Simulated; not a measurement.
# Electron scattering at the Σ3 (112) boundary in bcc Nb with Cu (substitutional)

How much does the Σ3 (112) boundary in bcc Nb with Cu (substitutional) reflect electrons?

Program: an electronic-structure code. Level of theory: plane-wave DFT, PBE, PAW files; relaxation of a bicrystal slab with its lowest layers held; PAW set soft_1, in the first sound run; inputs show where later runs differ. Results are calculated unless marked as measured.

## Step 1: The starting structure

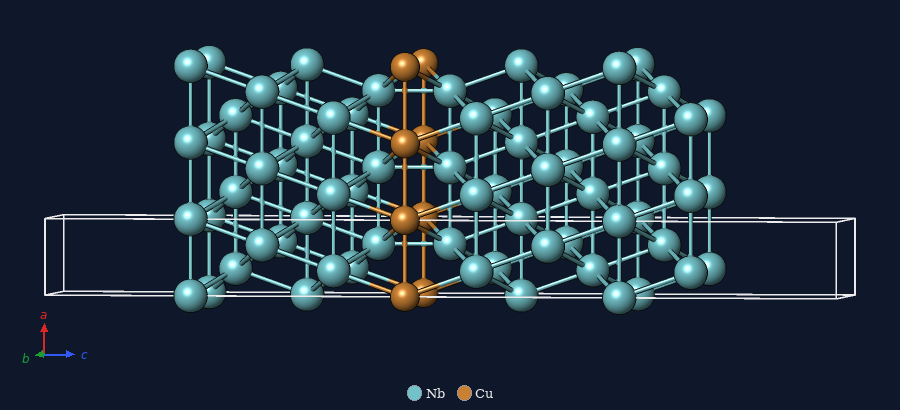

The cell as given, from the side, with the c axis across the page (niobium teal, copper orange). 3×1×1 cells are drawn. Some periodic images of atoms are drawn too.

The cell holds 15 atoms: 14 Nb and 1 Cu. Its edges and angles: a = 2.863 Å, b = 4.676 Å, c = 29.897 Å, α = 90.0°, β = 90.0°, γ = 90.0°. It derives from Nb. built on the (1 1 2) plane; 1 overlapping atoms removed and the grains opened by 0 Å. Vacuum lies along c.

## Step 2: Relaxing the bicrystal

The boundary is built by mirroring the lower grain in the boundary plane and removing any atoms that overlap; then the Cu is put in at the boundary. A thin bicrystal slab is relaxed first, with the lowest layers held and the upper grain free to shift and open.

input.yaml

```yaml
crystal:
  lattice:
    - [2.8633397925, 0.0, 0.0]
    - [0.0, 4.6758143013, 0.0]
    - [0.0, 0.0, 29.8970785192]
  atoms:
    - { symbol: Nb, position: [0.0, 1.0e-10, 0.1672404211] }
    - { symbol: Nb, position: [0.3333333333, 0.5000000001, 0.2123883549] }
    - { symbol: Nb, position: [0.6666666667, 0.0, 0.2575362887] }
    - { symbol: Nb, position: [0.0, 0.5, 0.3026842226] }
    - { symbol: Nb, position: [0.3333333333, 0.0, 0.3478321564] }
    - { symbol: Nb, position: [0.6666666667, 0.5, 0.3929800902] }
    - { symbol: Cu, position: [0.0, 0.0, 0.4381280241] }
    - { symbol: Nb, position: [0.6666666667, 0.5, 0.4832759579] }
    - { symbol: Nb, position: [0.3333333333, 0.0, 0.5284238917] }
    - { symbol: Nb, position: [0.0, 0.5, 0.5735718256] }
    - { symbol: Nb, position: [0.6666666667, 0.0, 0.6187197594] }
    - { symbol: Nb, position: [0.3333333333, 0.5000000001, 0.6638676932] }
    - { symbol: Nb, position: [0.0, 1.0e-10, 0.7090156271] }
    - { symbol: Nb, position: [0.6666666667, 0.5000000001, 0.7541635609] }
    - { symbol: Nb, position: [0.3333333333, 1.0e-10, 0.7993114947] }
kpoints:
  mp_grid: { grid: [8, 5, 1] }
hamiltonian:
  xc: pbe
  pseudopotentials: { kind: paw, paw: { folder: soft_1 } }
scf:
  occupations: { method: fermi_dirac, width: 0.1 }
relax:
  f_tol: 0.03
  max_steps: 80
  constraints: [{ sites: [0, 1, 2] }]
```

The run is started by

```console
> dft run input.yaml --threads 4 --pin off --max-ram 15360MiB --backend cpu --events-out ev --progress --plain --runs-dir out
```

Numbers of over 12 decimals in the logs are rounded to 6 here.

Output:

```text
Engine: dft, x86_64-unknown-linux-gnu
Pseudopotentials: kind: paw
Pseudopotential: Nb, paw, valence charge 13, recommended cutoff 420 eV (normal), soft_1/Nb.paw
Pseudopotential: Cu, paw, valence charge 19, recommended cutoff 420 eV (normal), soft_1/Cu.paw
Functional definition: PBE
  parameter kappa = 0.804
  parameter beta = 0.066725
  exchange = pbe_x(kappa = kappa, mu = beta*pi^2/3)
  correlation = pbe_c(beta = beta)
Crystal: 15 atoms, lattice volume = 400.275 Å³
Basis set: ecut = 420 eV, 7837 PW (Γ), exchange–correlation on 40×64×400 points (8 copies of the dense FFT grid, shifted against one another)
Bands: 121, of which v1, the nominal top of the filled ones, is band 101 counted from 1 (100 counted from 0)
Symmetry: 2 space group operations
Space group: Pm (ITA 6), of the structure as read, at distance tolerance 7.4e-5 Å
k-points: 15 of 40 (time reversal used)
Non-local potential: Nb, projectors of the file, l = 0: 3, l = 1: 2, l = 2: 2, l = 3: 1
Non-local potential: Cu, projectors of the file, l = 0: 3, l = 1: 2, l = 2: 3, l = 3: 1
PAW form: soft (Blöchl's): semilocal exchange-correlation on the pseudo side does not see the compensation charge
PAW one-centre angular grid: Nb, 590 points (default); XC on 64 Gauss nodes
PAW one-centre angular grid: Cu, 590 points (default); XC on 64 Gauss nodes
Initial density: superposition of atomic densities (neutral atoms: chi_scale 0, normalization atom)
Initial wavefunctions: pseudopotential atomic-orbital guess
Functional: x = pbe(κ = 0.804, μ = 0.219515), c = pbe(β = 0.066725)
SCF iter   1: F=—  HF=-70369.083645 eV  |F-HF|=—  |Δ(HF+E_count)|=         —  Δρ=2.49e-1  dr2=4.11e2  ethr=3.10e-3  ⟨swp⟩=8.5  Hψ=8208  notcnv=0
preconditioner: auto → LDOS  [metal: Δε(μ)=0.004 eV  Ē_g=3.779 eV  σ=0.100 eV  W_gap=0.01  n_scr=78 (ndim 8)  ℏωp=16.7 eV  f_vac=0.267  D(μ)=14.20/eV (n_scr^D=92)  β→1.0]
SCF iter   2: F=—  HF=-70360.963935 eV  |F-HF|=—  |Δ(HF+E_count)|=    8.12e0  Δρ=7.68e-2  dr2=5.25e2  ethr=3.10e-3  ⟨swp⟩=12.8  Hψ=10061  notcnv=0  defer=15
SCF iter   3: F=—  HF=-70352.458477 eV  |F-HF|=—  |Δ(HF+E_count)|=    8.51e0  Δρ=2.50e-2  dr2=9.27e0  ethr=3.10e-3  ⟨swp⟩=10.9  Hψ=7360  notcnv=0  defer=9
SCF iter   4: F=—  HF=-70353.049658 eV  |F-HF|=—  |Δ(HF+E_count)|=   5.91e-1  Δρ=2.68e-2  dr2=1.87e0  ethr=3.10e-3  ⟨swp⟩=4.4  Hψ=4434  notcnv=0  defer=5
SCF iter   5: F=—  HF=-70352.863638 eV  |F-HF|=—  |Δ(HF+E_count)|=   1.86e-1  Δρ=9.40e-3  dr2=2.87e-1  ethr=9.29e-4  ⟨swp⟩=3.5  Hψ=3944  notcnv=0  defer=10
SCF iter   6: F=—  HF=-70352.865397 eV  |F-HF|=—  |Δ(HF+E_count)|=   1.76e-3  Δρ=2.31e-3  dr2=2.82e-2  ethr=1.43e-4  ⟨swp⟩=2.2  Hψ=3611  notcnv=0  defer=3
SCF iter   7: F=—  HF=-70352.872340 eV  |F-HF|=—  |Δ(HF+E_count)|=   6.94e-3  Δρ=8.19e-4  dr2=2.05e-3  ethr=1.41e-5  ⟨swp⟩=2.0  Hψ=2233  notcnv=0  defer=3
SCF iter   8: F=—  HF=-70352.872061 eV  |F-HF|=—  |Δ(HF+E_count)|=   2.78e-4  Δρ=1.97e-4  dr2=2.55e-4  ethr=1.02e-6  ⟨swp⟩=2.3  Hψ=3381  notcnv=0  defer=3
SCF iter   9: F=—  HF=-70352.872146 eV  |F-HF|=—  |Δ(HF+E_count)|=   8.46e-5  Δρ=1.67e-4  dr2=3.67e-4  ethr=1.27e-7  ⟨swp⟩=2.1  Hψ=2582  notcnv=0  defer=3
SCF iter  10: F=-70352.872152 eV  HF=-70352.872155 eV  |F-HF|=2.59e-6  |Δ(HF+E_count)|=   8.60e-6  Δρ=3.60e-5  dr2=1.03e-5  ethr=1.12e-8  ⟨swp⟩=3.7  Hψ=6792  notcnv=0
SCF 1 converged in 10 iterations: F = -70352.872152 eV  dr2 = 1.03e-5
  greatest PAW one-centre occupation: 0.999 electrons in one spin orbital (limit 2), on the Cu atom at site 6 (counted from 0), in its partial waves of l = 0
relax step   1: F+E_penalty+E_count = -70352.87215206 eV  Δ(F+E_penalty+E_count) = +0.000e0 eV  max|allowed force component| = 1.042e0 eV/Å  Δτ_max = 0.0000 Å  (10 SCF iters, dr2 threshold 2.25e-5 eV, accepted)
Initial density: handed on by an earlier stage of this run
Initial wavefunctions: those handed on with the density
iter 1 solved again at ethr=1.81e-3 eV; its pass at ethr=3.10e-3 eV (dr2=3.65e0 eV) is discarded
SCF iter   1: F=—  HF=-70353.172871 eV  |F-HF|=—  |Δ(HF+E_count)|=         —  Δρ=1.30e-2  dr2=4.06e0  ethr=1.81e-3  ⟨swp⟩=1.5  Hψ=6712  notcnv=0  defer=5
preconditioner: auto → LDOS  [metal: Δε(μ)=0.012 eV  Ē_g=3.455 eV  σ=0.100 eV  W_gap=0.03  n_scr=78 (ndim 8)  ℏωp=16.7 eV  f_vac=0.276  D(μ)=20.35/eV (n_scr^D=202)  β→1.0]
SCF iter   2: F=—  HF=-70353.014441 eV  |F-HF|=—  |Δ(HF+E_count)|=   1.58e-1  Δρ=3.81e-3  dr2=1.67e-1  ethr=1.81e-3  ⟨swp⟩=2.9  Hψ=2121  notcnv=0  defer=6
SCF iter   3: F=—  HF=-70353.012321 eV  |F-HF|=—  |Δ(HF+E_count)|=   2.12e-3  Δρ=2.84e-3  dr2=6.01e-2  ethr=8.33e-5  ⟨swp⟩=2.5  Hψ=3473  notcnv=0  defer=5
SCF iter   4: F=—  HF=-70353.001492 eV  |F-HF|=—  |Δ(HF+E_count)|=   1.08e-2  Δρ=1.53e-3  dr2=6.80e-3  ethr=2.99e-5  ⟨swp⟩=2.2  Hψ=3185  notcnv=0  defer=5
SCF iter   5: F=—  HF=-70353.000479 eV  |F-HF|=—  |Δ(HF+E_count)|=   1.01e-3  Δρ=4.95e-4  dr2=7.85e-4  ethr=3.38e-6  ⟨swp⟩=2.5  Hψ=3437  notcnv=0  defer=5
SCF iter   6: F=-70353.000436 eV  HF=-70353.000437 eV  |F-HF|=9.95e-7  |Δ(HF+E_count)|=   4.24e-5  Δρ=9.31e-5  dr2=5.19e-5  ethr=3.37e-8  ⟨swp⟩=3.9  Hψ=7704  notcnv=0
SCF 2 converged in 6 iterations: F = -70353.000436 eV  dr2 = 5.19e-5
relax step   2: F+E_penalty+E_count = -70353.00043576 eV  Δ(F+E_penalty+E_count) = -1.283e-1 eV  max|allowed force component| = 6.027e-1 eV/Å  Δτ_max = 0.1949 Å  (6 SCF iters, dr2 threshold 6.78e-5 eV, accepted)
SCF iter   1: F=—  HF=-70353.247285 eV  |F-HF|=—  |Δ(HF+E_count)|=         —  Δρ=1.30e-2  dr2=1.10e1  ethr=3.10e-3  ⟨swp⟩=5.8  Hψ=4313  notcnv=0  defer=2
preconditioner: auto → LDOS  [metal: Δε(μ)=0.013 eV  Ē_g=3.489 eV  σ=0.100 eV  W_gap=0.03  n_scr=78 (ndim 8)  ℏωp=16.7 eV  f_vac=0.279  D(μ)=19.65/eV (n_scr^D=202)  β→1.0]
SCF iter   2: F=—  HF=-70353.096226 eV  |F-HF|=—  |Δ(HF+E_count)|=   1.51e-1  Δρ=3.64e-3  dr2=3.79e-1  ethr=3.10e-3  ⟨swp⟩=1.3  Hψ=2126  notcnv=0  defer=2
SCF iter   3: F=—  HF=-70353.094937 eV  |F-HF|=—  |Δ(HF+E_count)|=   1.29e-3  Δρ=3.88e-3  dr2=4.99e-2  ethr=1.88e-4  ⟨swp⟩=2.3  Hψ=2885  notcnv=0  defer=3
SCF iter   4: F=—  HF=-70353.086288 eV  |F-HF|=—  |Δ(HF+E_count)|=   8.65e-3  Δρ=2.24e-3  dr2=1.30e-2  ethr=2.48e-5  ⟨swp⟩=2.0  Hψ=3340  notcnv=0  defer=3
SCF iter   5: F=—  HF=-70353.084139 eV  |F-HF|=—  |Δ(HF+E_count)|=   2.15e-3  Δρ=1.97e-4  dr2=5.37e-4  ethr=6.46e-6  ⟨swp⟩=2.0  Hψ=3432  notcnv=0  defer=3
SCF iter   6: F=—  HF=-70353.084123 eV  |F-HF|=—  |Δ(HF+E_count)|=   1.55e-5  Δρ=1.19e-4  dr2=8.63e-5  ethr=2.67e-7  ⟨swp⟩=2.0  Hψ=2539  notcnv=0  defer=3
SCF iter   7: F=-70353.084117 eV  HF=-70353.084122 eV  |F-HF|=5.14e-6  |Δ(HF+E_count)|=   8.01e-7  Δρ=2.89e-5  dr2=1.11e-5  ethr=1.13e-8  ⟨swp⟩=5.0  Hψ=5838  notcnv=0
SCF 3 converged in 7 iterations: F = -70353.084117 eV  dr2 = 1.11e-5
relax step   3: F+E_penalty+E_count = -70353.08411722 eV  Δ(F+E_penalty+E_count) = -8.368e-2 eV  max|allowed force component| = 7.330e-2 eV/Å  Δτ_max = 0.1627 Å  (7 SCF iters, dr2 threshold 2.27e-5 eV, accepted)
[...]
relax step   4: F+E_penalty+E_count = -70353.08776177 eV  Δ(F+E_penalty+E_count) = -3.645e-3 eV  max|allowed force component| = 4.974e-2 eV/Å  Δτ_max = 0.0457 Å  (9 SCF iters, accepted)
SCF iter   1: F=—  HF=-70353.090907 eV  |F-HF|=—  |Δ(HF+E_count)|=         —  Δρ=1.83e-3  dr2=1.01e-1  ethr=6.57e-4  ⟨swp⟩=3.4  Hψ=2862  notcnv=0  defer=8
preconditioner: auto → LDOS  [metal: Δε(μ)=0.011 eV  Ē_g=3.478 eV  σ=0.100 eV  W_gap=0.03  n_scr=78 (ndim 8)  ℏωp=16.7 eV  f_vac=0.280  D(μ)=19.76/eV (n_scr^D=202)  β→1.0]
SCF iter   2: F=—  HF=-70353.089254 eV  |F-HF|=—  |Δ(HF+E_count)|=   1.65e-3  Δρ=5.54e-4  dr2=3.47e-3  ethr=5.02e-5  ⟨swp⟩=1.1  Hψ=2102  notcnv=0  defer=8
SCF iter   3: F=—  HF=-70353.089130 eV  |F-HF|=—  |Δ(HF+E_count)|=   1.23e-4  Δρ=3.67e-4  dr2=5.17e-4  ethr=1.72e-6  ⟨swp⟩=2.0  Hψ=3236  notcnv=0  defer=8
SCF iter   4: F=—  HF=-70353.088973 eV  |F-HF|=—  |Δ(HF+E_count)|=   1.57e-4  Δρ=1.50e-4  dr2=8.05e-5  ethr=2.57e-7  ⟨swp⟩=2.4  Hψ=3277  notcnv=0  defer=8
SCF iter   5: F=—  HF=-70353.088755 eV  |F-HF|=—  |Δ(HF+E_count)|=   2.19e-4  Δρ=6.29e-5  dr2=1.24e-5  ethr=4.01e-8  ⟨swp⟩=2.1  Hψ=3389  notcnv=0  defer=8
SCF iter   6: F=—  HF=-70353.088753 eV  |F-HF|=—  |Δ(HF+E_count)|=   1.24e-6  Δρ=9.96e-6  dr2=7.97e-7  ethr=6.18e-9  ⟨swp⟩=2.3  Hψ=3048  notcnv=0  defer=8
SCF iter   7: F=—  HF=-70353.088754 eV  |F-HF|=—  |Δ(HF+E_count)|=   3.34e-7  Δρ=6.90e-6  dr2=2.55e-7  ethr=4.98e-11  ⟨swp⟩=5.5  Hψ=6916  notcnv=0
SCF iter   8: F=-70353.088754 eV  HF=-70353.088754 eV  |F-HF|=1.37e-9  |Δ(HF+E_count)|=   4.28e-9  Δρ=1.63e-6  dr2=1.32e-8  ethr=4.98e-11  ⟨swp⟩=5.1  Hψ=5943  notcnv=0
SCF 5 converged in 8 iterations: F = -70353.088754 eV  dr2 = 1.32e-8
relax step   5: F+E_penalty+E_count = -70353.08875374 eV  Δ(F+E_penalty+E_count) = -9.920e-4 eV  max|allowed force component| = 1.899e-2 eV/Å  Δτ_max = 0.0367 Å  (8 SCF iters, accepted)
SCF converged after 8 iterations
Free energy (F): -70353.088754 eV
Harris-Foulkes:  -70353.088754 eV  (|F-HF|=1.37e-9)
Internal energy: -70352.444378 eV  (E = F + TS)
E sigma→0 (E₀):  -70352.766566 eV
Entropy (-TS):   -0.644376 eV (-42.958 meV/atom)
Fermi energy:    10.580826 eV
--- Per-component energies (eV) ---
  E_band       = -2753.232777
  E_kinetic    = 5473.641560
  E_local      = -173508.924837  (includes V_loc(G=0)·N_el)
  E_nonlocal   = 2220.375199
  E_hartree    = 84167.995732
  E_xc         = -2381.890263
  E_vxc        = -2888.341190  (∫ρ·V_xc dr)
  E_paw        = -44963.747598  (= ΣΔE_a)
  E_vpaw       = -2385.986124  (= ΣTr[D̂ρ^β])
  E_aug_tail   = 0.001534  (compensation charges beyond the density's cutoff)
  E_ewald      = 58640.104295
  E_smearing   = -0.644376  (= −TS)
  E_closure    = 0.000000  (closes the sum)
  Σ components = -70353.088754   (vs F -70353.088754, Δ=0.00e0)
--- Forces (eV/Å), atoms counted from 1 ---
  atom   1  Nb    -0.17706780     0.00000000     1.13743109
  atom   2  Nb     0.31746146     0.00000000    -0.42509111
  atom   3  Nb    -0.13109569     0.00000000    -0.72316735
  atom   4  Nb    -0.00369800     0.00000000     0.00673823
  atom   5  Nb    -0.00223010     0.00000000     0.00314677
  atom   6  Nb    -0.00144080     0.00000000    -0.00931115
  atom   7  Cu     0.00487299     0.00000000     0.00066692
  atom   8  Nb     0.00592272     0.00000000     0.00691219
  atom   9  Nb    -0.00450728     0.00000000     0.00122583
  atom  10  Nb    -0.00332303     0.00000000     0.00025477
  atom  11  Nb     0.00508972     0.00000000     0.00230409
  atom  12  Nb    -0.00656603     0.00000000     0.00423492
  atom  13  Nb     0.01104608     0.00000000     0.00420156
  atom  14  Nb     0.00457529     0.00000000    -0.00507222
  atom  15  Nb    -0.01898693     0.00000000    -0.00443848
  max |Σ_I F_I| component: 5.26e-5 eV/Å
--- Relaxed structure (5 steps of the walk, 5 accepted, 0 SCFs on fresh bases) ---
  F+E_penalty+E_count = -70353.08875374 eV   max|allowed force component| = 1.899e-2 eV/Å
  atoms:
    - { symbol: Nb, position: [0.0, -8.274037096265818e-18, 0.1672404211] }
    - { symbol: Nb, position: [0.3333333333, 0.5, 0.2123883549] }
    - { symbol: Nb, position: [0.6666666667, 0.0, 0.2575362887] }
    - { symbol: Nb, position: [0.00678938, 0.5, 0.304998] }
    - { symbol: Nb, position: [0.331125, 0.0, 0.347952] }
    - { symbol: Nb, position: [0.652815, 0.5, 0.391251] }
    - { symbol: Cu, position: [0.012649, 0.0, 0.436135] }
    - { symbol: Nb, position: [0.652259, 0.5, 0.481529] }
    - { symbol: Nb, position: [0.333882, 0.0, 0.524065] }
    - { symbol: Nb, position: [0.015534, 0.5, 0.568084] }
    - { symbol: Nb, position: [0.671439, 0.0, 0.615187] }
    - { symbol: Nb, position: [0.331090, 0.5, 0.659015] }
    - { symbol: Nb, position: [-0.010670, -8.274037096265818e-18, 0.705072] }
    - { symbol: Nb, position: [0.666168, 0.5, 0.750386] }
    - { symbol: Nb, position: [0.288701, -8.274037096265818e-18, 0.788966] }
```

It took 76 s on 4 threads of Intel Xeon Platinum 8488C (Sapphire Rapids), shared host; peak memory 1.5 GiB.

Relaxation path:

```csv
step,energy less that of the first step (eV),largest force component (eV/Å)
1,0.0000,1.0416
2,-0.1283,0.6027
3,-0.2120,0.0733
4,-0.2156,0.0497
5,-0.2166,0.0190
```

The run keeps the 2 symmetry operations that it works with, so distortions that break them were not tested.

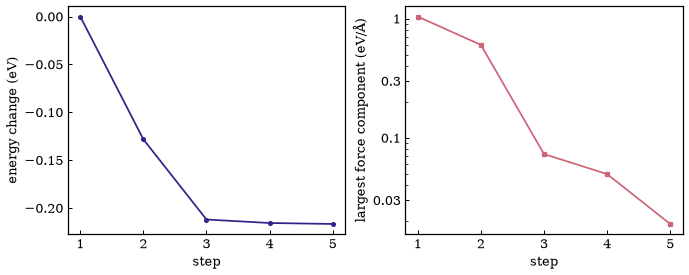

Energy and largest force along the relaxation.

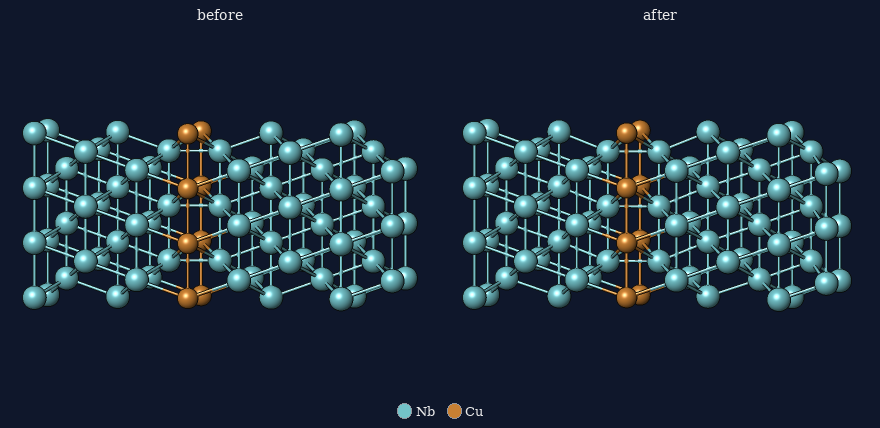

Before and after, at one scale.

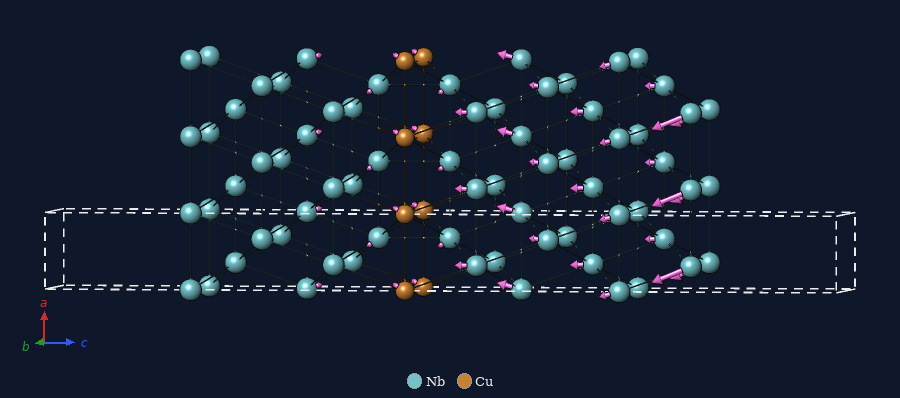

Displacements in the relaxation, exaggerated; the longest in the cell stands for 0.33 Å. 3×1×1 cells are drawn. Some periodic images of atoms are drawn too.

The atoms that moved most (Å):

```csv
atom,dx,dy,dz,length
Nb15,-0.128,0.000,-0.309,0.335
Nb10,0.044,0.000,-0.164,0.170
Nb12,-0.006,0.000,-0.145,0.145
Nb9,0.002,0.000,-0.130,0.130
Nb13,-0.031,0.000,-0.118,0.122
Nb14,-0.001,0.000,-0.113,0.113
Nb11,0.014,0.000,-0.106,0.107
Nb4,0.019,0.000,0.069,0.072
```

This step gave:

* free energy: -70353.0888 eV
* energy at zero smearing: -70352.7666 eV
* Fermi energy: 10.58 eV

The largest force component on a free atom ends at 0.019 eV/Å, under the tolerance of 0.03, after 5 steps.

[end of part 1 of 2]

[Logs are printed without paths, hosts, clocks, repeated set-up lines and the standing remarks that a program may print on its own settings, such as how far it seeks lower states.]

[Hosts, paths, dates, database ids (printed as entryN), source tags and the programs' standing remarks are cut or masked in the printed files.]
